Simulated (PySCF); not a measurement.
Input file:

```
{"job": {"kind": "uv", "xc": "B3LYP", "basis": "def2-SVPD", "ip": false, "nstates": 10}, "charge": 0, "multiplicity": 1}
W     -0.379788    -0.026733    -0.001861
As    -0.435443    -0.005131     2.528465
H      0.822995     0.238272     3.354161
H     -0.902068    -1.224071     3.301794
H     -1.300374     1.005612     3.257515
As    -0.386717    -0.015605    -2.535273
H     -0.757395    -1.266883    -3.308854
H      0.854821     0.315109    -3.354264
H     -1.315117     0.928400    -3.276174
As     2.213232     0.085715     0.040441
H      2.976953     0.951297    -0.947157
H      3.046246    -1.165081    -0.164978
H      2.951499     0.569640     1.278793
C     -2.363703    -0.118705    -0.022130
O     -3.519711    -0.170213    -0.033004
C     -0.472053     2.012887    -0.010428
O     -0.536175     3.163676    -0.014149
C     -0.298192    -2.066656    -0.002020
O     -0.261752    -3.218080    -0.006268
```

Run with:

```sh
OMP_NUM_THREADS=2 python probes_run.py task.json out
```

Geometry: PBE0-D3(BJ)/def2-SVP; core potentials replace the inner electrons of W.

All numbers below come from PySCF, B3LYP/def2-SVPD, SCF density, gas phase, scalar-relativistic core potentials on the heavy atoms.

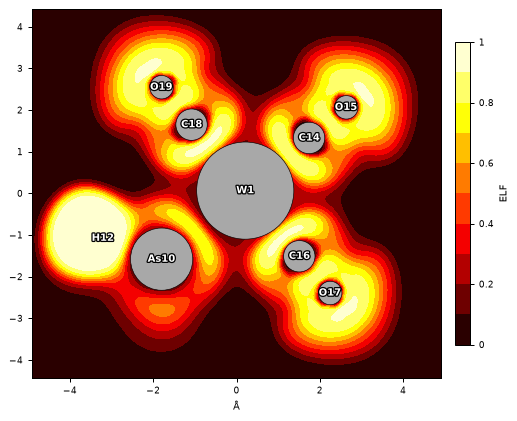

C$_{3}$H$_{9}$As$_{3}$O$_{3}$W (mer-W(AsH3)3(CO)3). Electron localisation function on the plane of atoms C14, W1 and C18. Grey discs cover the atomic cores.

Describe what can be read from this map.

Answer. Atoms in the plane: W, As, H, C and O.
C–O (1.15 Å): the ELF peaks at about 0.90 between the atoms (a short, multiple covalent bond).
C–W (1.99 Å): the ELF peaks at about 0.90 in the valence shell of C, 0.6 Å from its nucleus, and is about 0.20 at the midpoint.
As–H (1.52 Å): the ELF climbs to about 1 towards the hydrogen, as it does in any bond to H.
C–W (2.04 Å): the ELF peaks at about 0.90 in the valence shell of C, 0.6 Å from its nucleus, and is about 0.15 at the midpoint.
As–W (2.60 Å): the ELF peaks at about 0.75 in the valence shell of As, 1.0 Å from its nucleus, and is about 0.35 at the midpoint.
The ELF also peaks beside O17, O15 and O19, away from the bonds: lone-pair regions.

Timing: the TDDFT B3LYP/def2-SVPD run behind this (19 atoms in its input) needed 2.1 min (wall time) on 2 threads of AMD EPYC 9R45, with a peak memory of 2.6 GiB. The host was shared, so the time is rough.
